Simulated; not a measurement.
# Layer-resolved density of states of La/Rh(111)

The density of states of La/Rh(111), projected onto the atoms of each layer (PBE, 6 × 6 k-points in the plane). Symbols along the top name the layers, the dashed line is the Fermi level. The brightest or darkest 1 % of values share one colour.

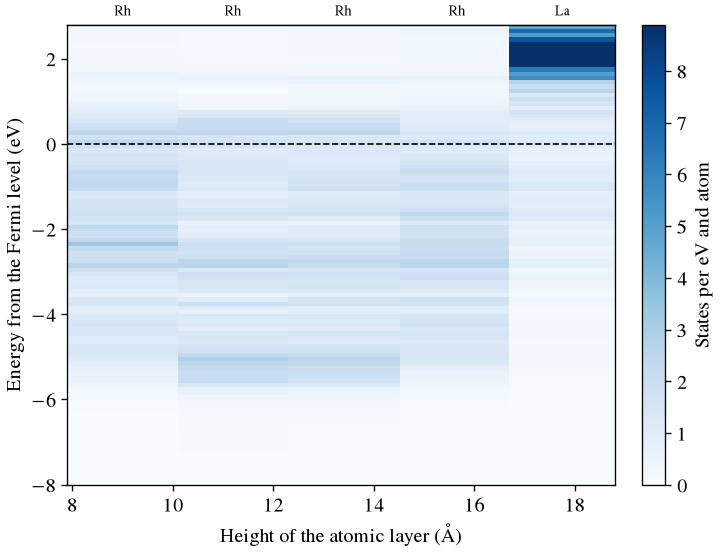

Within 1 eV of the Fermi level the Rh layer at 9.0 Å has the most states, 1.71 per eV and atom, and the La layer at 17.7 Å (one atom a cell, where full layers have four) the fewest, 1.03. There is one La atom to 25.0 Å² of surface. La sits on the upper face alone, in fcc hollows; whether it would rather sit elsewhere isn't told here. The lower face is bare. Only some of the empty bands were computed, so the map stops below the last of them and may lack states near its top.

The run (relaxation of atoms and DOS, PBE, LaRh16, 17 atoms, k-mesh 6×6×1, cutoff 420 eV) took 4.9 min on 4 threads of Arm Neoverse V1, shared host.
